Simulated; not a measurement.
# The 2H-WSTe bilayer (2H stacking) under a gate

Aim: charge, voltage and capacitance of the 2H-WSTe bilayer (2H stacking) in a field-effect set-up.

Calculated with an electronic-structure code; plane-wave DFT, PBE-D3(BJ), built-in PAW, in the first sound run; inputs show where later runs differ.

## Step 1: The structure

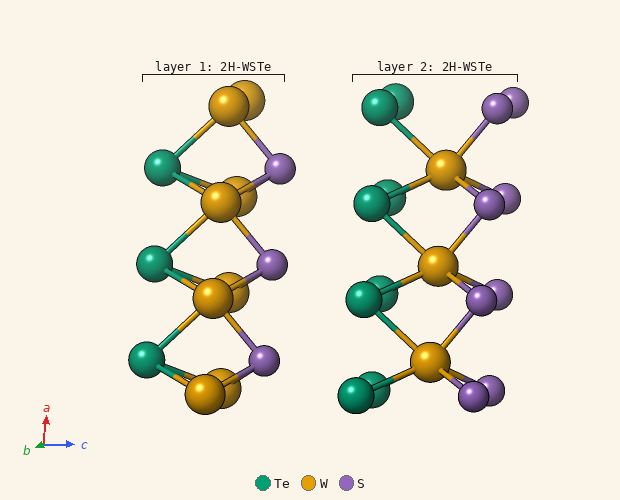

The starting structure, seen from the side, with the c axis across the page (tellurium teal, tungsten orange, sulfur purple). 3×1×1 cells are drawn. Bonds to atoms that aren't drawn are left out. Some periodic images of atoms are drawn too.

The cell holds 6 atoms: 2 Te, 2 W and 2 S. Its edges and angles: a = 3.365 Å, b = 3.365 Å, c = 52.177 Å, α = 90.0°, β = 90.0°, γ = 120.0°. Regions: layer 1: 2H-WSTe, 3 atoms (1 Te, 1 W and 1 S); layer 2: 2H-WSTe, 3 atoms (1 Te, 1 W and 1 S). Vacuum lies along c.

## Step 2: Relaxation

The starting cell is a guess, so the in-plane lattice and the atoms are relaxed first, with the slab cut off from its images along the normal.

File input.yaml:

```yaml
crystal:
  lattice:
    - [3.365, 0.0, 0.0]
    - [-1.6825, 2.9141754837, 0.0]
    - [0.0, 0.0, 52.1773003816]
  atoms:
    - { symbol: Te, position: [0.3333333333, 0.6666666667, 0.3986407853] }
    - { symbol: W, position: [0.0, 0.0, 0.4388139779] }
    - { symbol: S, position: [0.3333333333, 0.6666666667, 0.4698144598] }
    - { symbol: Te, position: [0.0, 0.0, 0.5301855402] }
    - { symbol: W, position: [0.3333333333, 0.6666666667, 0.5703587328] }
    - { symbol: S, position: [0.0, 0.0, 0.6013592147] }
  periodic: [true, true, false]
kpoints:
  mp_grid: { grid: [12, 12, 1] }
hamiltonian:
  xc: pbe
  dispersion: d3bj
scf:
  occupations: { method: fermi_dirac, width: 0.05 }
  convergence: { dr2_threshold: 1.0e-09 }
relax:
  f_tol: 0.004
  max_steps: 90
  cell: {}
output:
  write_potential: true
  write_density: true
  volumetric_format: npy
```

Launch:

```console
> dft run input.yaml --threads 4 --pin off --max-ram 16384MiB --backend cpu --events-out ev --progress --plain --runs-dir out
```

Numbers of over 12 decimals in the logs are rounded to 6 here.

The log of the run:

```text
Warning: relax.cell: scf.convergence.dr2_threshold = 1e-9 eV is looser than the 1.41701502635e-10 eV advised for a relaxation that steers and ends on the stress (1e-10 eV for each atom of the cell: 6, times the square of relax.cell.stress_2d_tol = 0.05 N/m over 20.6 Å (the atoms' height at the walk's start and 5 Å past either face), 2.430e-2 GPa, over a crystal's default 0.05). What an SCF threshold leaves in a stress goes as its square root, and in the free energy as the threshold itself, and one threshold admits the most on a small cell: [figures from the program's tests cut] Set scf.convergence.dr2_threshold to 1.41701502635e-10 eV or tighter. [rest of the remark cut]
Engine: dft, aarch64-unknown-linux-gnu
Pseudopotentials: kind: paw
Pseudopotential: Te, paw, valence charge 16, recommended cutoff 420 eV (normal), Te.paw
Pseudopotential: W, paw, valence charge 14, recommended cutoff 420 eV (normal), W.paw
Pseudopotential: S, paw, valence charge 6, recommended cutoff 420 eV (normal), S.paw
Functional definition: PBE
  parameter kappa = 0.804
  parameter beta = 0.066725
  exchange = pbe_x(kappa = kappa, mu = beta*pi^2/3)
  correlation = pbe_c(beta = beta)
Crystal: 6 atoms, lattice volume = 511.661 Å³
Basis set: ecut = 420 eV, 10087 PW (Γ), exchange–correlation on 48×48×720 points (8 copies of the dense FFT grid, shifted against one another)
Bands: 44, of which v1, the nominal top of the filled ones, is band 36 counted from 1 (35 counted from 0)
Symmetry: 6 space group operations
Space group: P3m1 (ITA 156), of the structure as read, at distance tolerance 8.0e-5 Å
k-points: 19 of 144 (time reversal used)
Non-local potential: Te, projectors of the file, l = 0: 2, l = 1: 2, l = 2: 2, l = 3: 2
Non-local potential: W, projectors of the file, l = 0: 3, l = 1: 2, l = 2: 2, l = 3: 1
Non-local potential: S, projectors of the file, l = 0: 2, l = 1: 2, l = 2: 2
PAW form: soft (Blöchl's): semilocal exchange-correlation on the pseudo side does not see the compensation charge
PAW one-centre angular grid: Te, 590 points (default); XC on 64 Gauss nodes
PAW one-centre angular grid: W, 590 points (default); XC on 64 Gauss nodes
PAW one-centre angular grid: S, 110 points (default); XC on 64 Gauss nodes
Initial density: superposition of atomic densities (neutral atoms: chi_scale 0, normalization atom), corrected by the library's trained network
Initial wavefunctions: pseudopotential atomic-orbital guess
Functional: x = pbe(κ = 0.804, μ = 0.219515), c = pbe(β = 0.066725)
SCF iter   1: F=—  HF=-36537.623035 eV  |F-HF|=—  |Δ(HF+E_count)|=         —  Δρ=3.27e-3  dr2=6.90e-1  ethr=1.77e-3  ⟨swp⟩=16.6  Hψ=5502  notcnv=0
preconditioner: auto → Resta (q_TF=auto, 1.968 Å⁻¹)  ε∞=2.8  [insulator: Δε(μ)=0.852 eV  Ē_g=7.339 eV  σ=0.050 eV  W_gap=1.00  n_scr=32 (ndim 8)  ℏωp=9.8 eV  f_vac=0.723  D(μ)=0.00/eV (n_scr^D=0)  ε∞_Penn≈2.8  vacuum switching on, ρ_ref=3.9e-3 e/Å³]
SCF iter   2: F=—  HF=-36537.998509 eV  |F-HF|=—  |Δ(HF+E_count)|=   3.75e-1  Δρ=1.57e-2  dr2=7.10e1  ethr=9.58e-4  ⟨swp⟩=4.2  Hψ=1626  notcnv=0  defer=37  recentre
preconditioner: auto → LDOS  [metal: Δε(μ)=0.014 eV  Ē_g=7.268 eV  σ=0.050 eV  W_gap=0.07  n_scr=32 (ndim 8)  ℏωp=9.8 eV  f_vac=0.723  D(μ)=8.22/eV (n_scr^D=28)  β→1.0]
SCF iter   3: F=—  HF=-36537.616755 eV  |F-HF|=—  |Δ(HF+E_count)|=   3.82e-1  Δρ=2.92e-3  dr2=6.26e-1  ethr=9.58e-4  ⟨swp⟩=3.8  Hψ=1466  notcnv=0  defer=17
SCF iter   4: F=—  HF=-36537.600756 eV  |F-HF|=—  |Δ(HF+E_count)|=   1.60e-2  Δρ=2.55e-3  dr2=4.95e-1  ethr=8.69e-4  ⟨swp⟩=1.8  Hψ=1111  notcnv=0  defer=15
SCF iter   5: F=—  HF=-36537.582065 eV  |F-HF|=—  |Δ(HF+E_count)|=   1.87e-2  Δρ=1.84e-3  dr2=2.98e-1  ethr=6.88e-4  ⟨swp⟩=1.9  Hψ=1008  notcnv=0  defer=17
SCF iter   6: F=—  HF=-36537.550330 eV  |F-HF|=—  |Δ(HF+E_count)|=   3.17e-2  Δρ=6.17e-4  dr2=2.24e-2  ethr=4.14e-4  ⟨swp⟩=4.3  Hψ=1477  notcnv=0  defer=29
SCF iter   7: F=—  HF=-36537.549105 eV  |F-HF|=—  |Δ(HF+E_count)|=   1.22e-3  Δρ=3.76e-4  dr2=4.69e-3  ethr=3.12e-5  ⟨swp⟩=3.0  Hψ=1425  notcnv=0  defer=23
SCF iter   8: F=—  HF=-36537.548918 eV  |F-HF|=—  |Δ(HF+E_count)|=   1.87e-4  Δρ=1.82e-4  dr2=5.21e-4  ethr=6.51e-6  ⟨swp⟩=2.6  Hψ=1146  notcnv=0  defer=23
SCF iter   9: F=—  HF=-36537.548977 eV  |F-HF|=—  |Δ(HF+E_count)|=   5.93e-5  Δρ=9.06e-5  dr2=6.90e-4  ethr=7.23e-7  ⟨swp⟩=3.0  Hψ=1406  notcnv=0  defer=23
SCF iter  10: F=—  HF=-36537.548958 eV  |F-HF|=—  |Δ(HF+E_count)|=   1.93e-5  Δρ=4.68e-5  dr2=4.75e-5  ethr=7.23e-7  ⟨swp⟩=2.6  Hψ=986  notcnv=0  defer=23
SCF iter  11: F=—  HF=-36537.548895 eV  |F-HF|=—  |Δ(HF+E_count)|=   6.35e-5  Δρ=2.23e-5  dr2=2.88e-5  ethr=6.60e-8  ⟨swp⟩=2.8  Hψ=1301  notcnv=0  defer=23
SCF iter  12: F=—  HF=-36537.548889 eV  |F-HF|=—  |Δ(HF+E_count)|=   5.75e-6  Δρ=1.10e-5  dr2=5.96e-6  ethr=4.01e-8  ⟨swp⟩=1.8  Hψ=976  notcnv=0  defer=23
SCF iter  13: F=—  HF=-36537.548767 eV  |F-HF|=—  |Δ(HF+E_count)|=   1.21e-4  Δρ=7.62e-6  dr2=4.30e-6  ethr=8.28e-9  ⟨swp⟩=2.1  Hψ=1097  notcnv=0  defer=23
SCF iter  14: F=—  HF=-36537.548767 eV  |F-HF|=—  |Δ(HF+E_count)|=   5.25e-8  Δρ=2.22e-6  dr2=2.05e-7  ethr=5.97e-9  ⟨swp⟩=1.6  Hψ=906  notcnv=0  defer=22
SCF iter  15: F=—  HF=-36537.548767 eV  |F-HF|=—  |Δ(HF+E_count)|=   1.96e-8  Δρ=1.02e-6  dr2=6.94e-9  ethr=2.85e-10  ⟨swp⟩=2.7  Hψ=1305  notcnv=0  defer=22
SCF iter  16: F=—  HF=-36537.548767 eV  |F-HF|=—  |Δ(HF+E_count)|=   1.09e-8  Δρ=4.88e-7  dr2=6.28e-9  ethr=9.63e-12  ⟨swp⟩=3.5  Hψ=1864  notcnv=0  defer=22
SCF iter  17: F=-36537.548767 eV  HF=-36537.548767 eV  |F-HF|=1.46e-10  |Δ(HF+E_count)|=  8.00e-11  Δρ=1.32e-7  dr2=3.79e-10  ethr=1.39e-12  ⟨swp⟩=11.7  Hψ=7475  notcnv=0
SCF 1 converged in 17 iterations: F = -36537.548767 eV  dr2 = 3.79e-10
  greatest PAW one-centre occupation: 1.000 electrons in one spin orbital (limit 2), on the W atom at site 4 (counted from 0), in its partial waves of l = 0
relax step   1: F+E_penalty+E_count = -36537.54876726 eV  Δ(F+E_penalty+E_count) = +0.000e0 eV  max|allowed force component| = 2.160e0 eV/Å  Δτ_max = 0.0000 Å  P = -12.243 N/m  Ω = 511.661 Å³  fix = [c, alpha, beta]  reactions: c -0.000 N/m  (17 SCF iters, accepted)
Crystal: 6 atoms, lattice volume = 503.129 Å³
Basis set: ecut = 420 eV, 9943 PW (Γ), exchange–correlation on 48×48×720 points (8 copies of the dense FFT grid, shifted against one another)
Initial density: handed on by an earlier stage of this run
Initial wavefunctions: those handed on with the density
iter 1 solved again at ethr=7.52e-4 eV; its pass at ethr=3.10e-3 eV (dr2=5.41e-1 eV) is discarded
[...]
SCF iter   9: F=—  HF=-36538.357094 eV  |F-HF|=—  |Δ(HF+E_count)|=   2.40e-6  Δρ=1.23e-5  dr2=6.77e-7  ethr=1.73e-8  ⟨swp⟩=3.2  Hψ=1336  notcnv=0  defer=25
SCF iter  10: F=—  HF=-36538.356969 eV  |F-HF|=—  |Δ(HF+E_count)|=   1.24e-4  Δρ=4.44e-6  dr2=3.45e-7  ethr=9.40e-10  ⟨swp⟩=3.7  Hψ=1850  notcnv=0  defer=25
SCF iter  11: F=—  HF=-36538.356969 eV  |F-HF|=—  |Δ(HF+E_count)|=   4.92e-9  Δρ=1.08e-6  dr2=5.23e-9  ethr=4.79e-10  ⟨swp⟩=2.9  Hψ=1208  notcnv=0  defer=25
SCF iter  12: F=—  HF=-36538.356969 eV  |F-HF|=—  |Δ(HF+E_count)|=   8.35e-9  Δρ=4.97e-7  dr2=4.11e-9  ethr=1.39e-12  ⟨swp⟩=15.2  Hψ=8025  notcnv=0
SCF iter  13: F=-36538.356969 eV  HF=-36538.356969 eV  |F-HF|=3.49e-10  |Δ(HF+E_count)|=  7.57e-10  Δρ=1.72e-7  dr2=2.98e-10  ethr=1.39e-12  ⟨swp⟩=10.9  Hψ=6650  notcnv=0
SCF 3 converged in 13 iterations: F = -36538.356969 eV  dr2 = 2.98e-10
relax step   3: F+E_penalty+E_count = -36538.35696945 eV  Δ(F+E_penalty+E_count) = -6.642e-2 eV  max|allowed force component| = 1.424e-1 eV/Å  Δτ_max = 0.1927 Å  P = -0.265 N/m  Ω = 498.452 Å³  energy of the carried Pulay correction = +6.169e-4 eV  fix = [c, alpha, beta]  reactions: c -0.000 N/m  (13 SCF iters, accepted)
[...]
relax step   4: F+E_penalty+E_count = -36538.35535569 eV  Δ(F+E_penalty+E_count) = +1.614e-3 eV  max|allowed force component| = 5.384e-2 eV/Å  Δτ_max = 0.1065 Å  P = +0.140 N/m  Ω = 499.756 Å³  energy of the carried Pulay correction = +5.552e-4 eV  fix = [c, alpha, beta]  (13 SCF iters, rejected (line search))
[...]
relax step   5: F+E_penalty+E_count = -36538.36023792 eV  Δ(F+E_penalty+E_count) = -3.268e-3 eV  max|allowed force component| = 1.432e-2 eV/Å  Δτ_max = 0.0346 Å  P = +0.050 N/m  Ω = 499.307 Å³  energy of the carried Pulay correction = +5.764e-4 eV  fix = [c, alpha, beta]  reactions: c +0.000 N/m  (11 SCF iters, accepted)
[...]
relax step   6: F+E_penalty+E_count = -36538.36035996 eV  Δ(F+E_penalty+E_count) = -1.220e-4 eV  max|allowed force component| = 3.287e-3 eV/Å  Δτ_max = 0.0115 Å  P = +0.013 N/m  Ω = 499.582 Å³  energy of the carried Pulay correction = +5.634e-4 eV  fix = [c, alpha, beta]  reactions: c +0.000 N/m  (10 SCF iters, accepted)
Initial wavefunctions: pseudopotential atomic-orbital guess (no wavefunctions were taken with the density)
iter 1 solved again at ethr=1.89e-7 eV; its pass at ethr=3.10e-3 eV (dr2=1.36e-4 eV) is discarded
SCF iter   1: F=—  HF=-36538.359939 eV  |F-HF|=—  |Δ(HF+E_count)|=         —  Δρ=1.90e-5  dr2=2.49e-7  ethr=1.89e-7  ⟨swp⟩=6.5  Hψ=9817  notcnv=0
preconditioner: auto → LDOS  [insulator: Δε(μ)=0.231 eV  Ē_g=7.946 eV  σ=0.050 eV  W_gap=0.76  n_scr=32 (ndim 8)  ℏωp=10.0 eV  f_vac=0.736  D(μ)=0.32/eV (n_scr^D=4)  ε∞_Penn≈2.6  β→1.0]
SCF iter   2: F=—  HF=-36538.359744 eV  |F-HF|=—  |Δ(HF+E_count)|=   1.96e-4  Δρ=3.05e-6  dr2=3.76e-8  ethr=3.46e-10  ⟨swp⟩=5.0  Hψ=2702  notcnv=0
SCF iter   3: F=—  HF=-36538.359744 eV  |F-HF|=—  |Δ(HF+E_count)|=   9.90e-9  Δρ=1.79e-6  dr2=1.28e-7  ethr=5.22e-11  ⟨swp⟩=3.1  Hψ=1868  notcnv=0
SCF iter   4: F=—  HF=-36538.359744 eV  |F-HF|=—  |Δ(HF+E_count)|=   9.61e-9  Δρ=1.09e-6  dr2=4.34e-8  ethr=5.22e-11  ⟨swp⟩=3.2  Hψ=1478  notcnv=0
SCF iter   5: F=—  HF=-36538.359744 eV  |F-HF|=—  |Δ(HF+E_count)|=   3.28e-9  Δρ=5.51e-7  dr2=8.06e-9  ethr=5.22e-11  ⟨swp⟩=1.9  Hψ=1008  notcnv=0
SCF iter   6: F=-36538.359744 eV  HF=-36538.359744 eV  |F-HF|=6.18e-10  |Δ(HF+E_count)|=  5.89e-10  Δρ=1.42e-7  dr2=3.79e-10  ethr=1.39e-12  ⟨swp⟩=15.8  Hψ=8051  notcnv=0
SCF 7 converged in 6 iterations: F = -36538.359744 eV  dr2 = 3.79e-10
relax step   7: F+E_penalty+E_count = -36538.35974353 eV  Δ(F+E_penalty+E_count) = +6.164e-4 eV  max|allowed force component| = 3.286e-3 eV/Å  Δτ_max = 0.0000 Å  P = +0.017 N/m  Ω = 499.582 Å³  fix = [c, alpha, beta]  reactions: c +0.000 N/m  stress off target by 1.69e-2 N/m on what of the cell is left free  SCF on the basis re-selected at this cell (its energy is not comparable with the rows above)  (6 SCF iters)
basis re-selected at this cell: Δ(F+E_penalty+E_count) = +6.164e-4 eV, ΔP = +0.004 N/m vs the last step (what re-selecting the basis moved, of the pressure what is left beyond the Pulay correction that the steps carried, after the strain that the cell walked since its last selection, with what the two solves' SCF thresholds leave and, on support functions, any second-order correction that the steps lacked; it is no m [...]
WARN: The output density's exchange-correlation potential varies sharply where the density is thin. Do not read a vacuum level from v_tot or v_xc, or from such a field of the output density. On a cell that repeats whose density bears no net charge and no dipole along the vacuum's axis use v_es (v_loc + v_h of the components); under efield.dipole_correction with no amplitude use v_es + v_field, which holds any externa [...]
SCF converged after 6 iterations
Free energy (F): -36538.359744 eV
Harris-Foulkes:  -36538.359744 eV  (|F-HF|=6.18e-10)
Internal energy: -36538.356181 eV  (E = F + TS)
E sigma→0 (E₀):  -36538.357962 eV
Entropy (-TS):   -0.003563 eV (-0.594 meV/atom)
Fermi energy:    -4.376923 eV
--- Per-component energies (eV) ---
  E_band       = -2037.915096
  E_kinetic    = 1480.554938
  E_local      = -445523.613761  (includes V_loc(G=0)·N_el)
  E_nonlocal   = -561.019523
  E_hartree    = 222225.702038
  E_xc         = -978.586771
  E_vxc        = -863.477854  (∫ρ·V_xc dr)
  E_paw        = -27651.503872  (= ΣΔE_a)
  E_vpaw       = -1021.766453  (= ΣTr[D̂ρ^β])
  E_aug_tail   = -0.000493  (compensation charges beyond the density's cutoff)
  E_ewald      = 214472.637552
  E_disp       = -2.526288  (pairwise vdW)
  E_smearing   = -0.003563  (= −TS)
  E_closure    = -0.000000  (closes the sum)
  Σ components = -36538.359744   (vs F -36538.359744, Δ=0.00e0)
--- Forces (eV/Å), atoms counted from 1 ---
  atom   1  Te    -0.00000000     0.00000000     0.00115245
  atom   2  W      0.00000000    -0.00000000    -0.00328633
  atom   3  S     -0.00000000     0.00000000     0.00108293
  atom   4  Te     0.00000000    -0.00000000     0.00099655
  atom   5  W      0.00000000     0.00000000    -0.00189062
  atom   6  S      0.00000000     0.00000000     0.00194471
  max |Σ_I F_I| component: 3.23e-7 eV/Å
--- 2D stress c σ (N/m, compression-positive) ---
        0.016891      -0.000000       0.000000
        0.000000       0.016891       0.000000
        0.000000       0.000000       0.000000
  P = ½ c Tr σ = 0.0169 N/m
--- Band table (eV; the first three rows and the last of 19) ---
  k-point 0: bands = [... 32 lower, -5.3216, -5.3216, -5.1658, -4.4448, -2.8698, -2.8698, -1.9657, -1.7595, ... 4 higher]
  k-point 1: bands = [... 32 lower, -5.6035, -5.4214, -5.2043, -4.5119, -2.9150, -2.8014, -2.4130, -1.8731, ... 4 higher]
  k-point 2: bands = [... 32 lower, -6.1175, -5.6352, -5.5766, -4.7674, -3.4582, -2.8798, -2.7815, -2.2471, ... 4 higher]
  k-point 18: bands = [... 32 lower, -7.6627, -6.6892, -5.8474, -4.7809, -4.1549, -3.2194, -3.0629, -2.2372, ... 4 higher]
  the weakly bound empty levels are not read free of the cell's end (no_gap_told)
--- Relaxed structure (6 steps of the walk, 5 accepted, 1 SCFs on fresh bases) ---
  F+E_penalty+E_count = -36538.35974353 eV   max|allowed force component| = 3.286e-3 eV/Å   (the final SCF, on the basis selected at the relaxed cell)
  cell:  # Å, volume = 499.5823 Å³
    - [3.325044, 0, 0]
    - [-1.662522, 2.879573, 0]
    - [0, 0, 52.1773003816]
  atoms:
    - { symbol: Te, position: [0.333333, 0.666667, 0.405457] }
    - { symbol: W, position: [3.945711869632005e-18, -2.775557561562892e-17, 0.442252] }
    - { symbol: S, position: [0.333333, 0.666667, 0.470767] }
    - { symbol: Te, position: [-7.760568165301398e-19, -2.775557561562892e-17, 0.529509] }
    - { symbol: W, position: [0.333333, 0.666667, 0.566343] }
    - { symbol: S, position: [-7.477982795128938e-18, -2.7755575615628914e-17, 0.594843] }
```

Run time: 1.8 min. Hardware: 4 threads of Arm Neoverse V1, shared host; peak memory 1.1 GiB.

Step by step:

```tsv
step	energy less that of the first step (eV)	largest force component (eV/Å)	volume (Å³)
1	0.0000	2.1596	511.66
2	-0.7418	0.8967	503.13
3	-0.8082	0.1424	498.45
4	-0.8066	0.0538	499.76
5	-0.8115	0.0143	499.31
6	-0.8116	0.0033	499.58
7*	-0.8110	0.0033	499.58
```

Relaxation steps marked * repeat the geometry before them on a plane-wave basis chosen anew for their cell, so energy and pressure can jump there. Relaxation step 4 was tried and not accepted.

The run keeps the 6 symmetry operations that it works with, so distortions that break them were not tested.

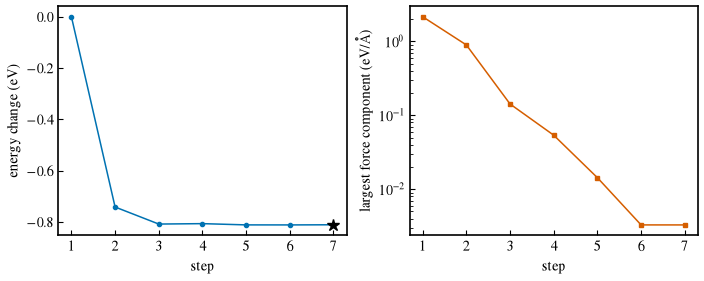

Energy and largest force along the relaxation. Stars mark steps on a basis chosen anew.

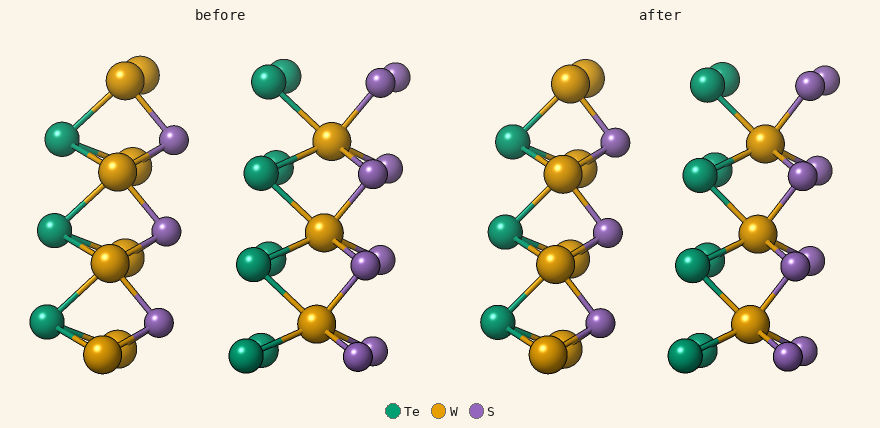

The structure before and after the relaxation, drawn at the same scale. Bonds to atoms that aren't drawn are left out.

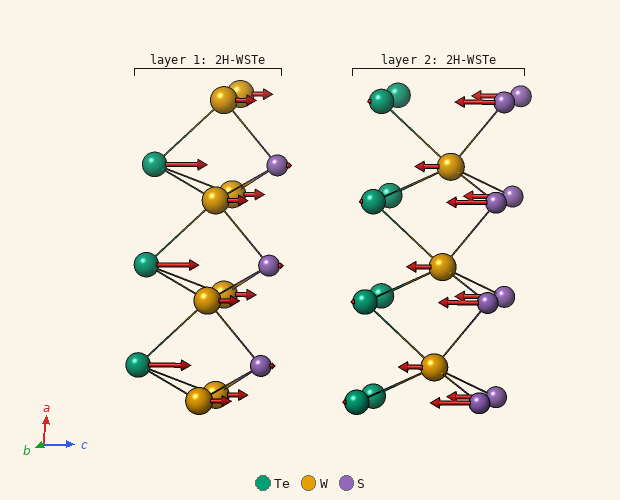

Displacements in the relaxation, exaggerated, measured against the changing cell; the longest in the cell stands for 0.36 Å. Bonds to atoms that aren't drawn are left out. 3×1×1 cells are drawn. Some periodic images of atoms are drawn too.

```tsv
cell as run	before	after	change
a (Å)	3.365	3.325	-1.2 %
b (Å)	3.365	3.325	-1.2 %
```

The atoms that moved most (Å, along periodic axes as changes of fractional coordinates times the final cell, across vacuum about the mean position):

```tsv
atom	dx	dy	dz	length
Te1	0.000	0.000	0.356	0.356
S6	0.000	0.000	-0.340	0.340
W5	0.000	0.000	-0.210	0.210
W2	0.000	0.000	0.179	0.179
S3	0.000	0.000	0.050	0.050
Te4	0.000	0.000	-0.035	0.035
```

The relaxed structure:

```xyz
6
Lattice="3.3250 0.0000 0.0000 -1.6625 2.8796 0.0000 0.0000 0.0000 52.1773" Properties=species:S:1:pos:R:3
Te    0.0000    1.9197   21.1557
W     0.0000    0.0000   23.0755
S     0.0000    1.9197   24.5634
Te    0.0000    0.0000   27.6284
W     0.0000    1.9197   29.5503
S     0.0000    0.0000   31.0373
```

This step gave:

```yaml
energy_at_zero_smearing: -36538.3580 eV
```

The lattice constant a goes from 3.365 to 3.325 Å.

(Part 1 of 4 ends here.)

[Logs are printed without paths, hosts, clocks, repeated set-up lines and the standing remarks that a program may print on its own settings, such as how far it seeks lower states.]

[Hosts, paths, dates, database ids (printed as entryN), source tags and the programs' standing remarks are cut or masked in the printed files.]

[Maps of the electrostatic potential energy from the program leave out the sawtooth potential of an applied field or a dipole correction, so their vacuum need not be flat; planar profiles and work functions include it.]
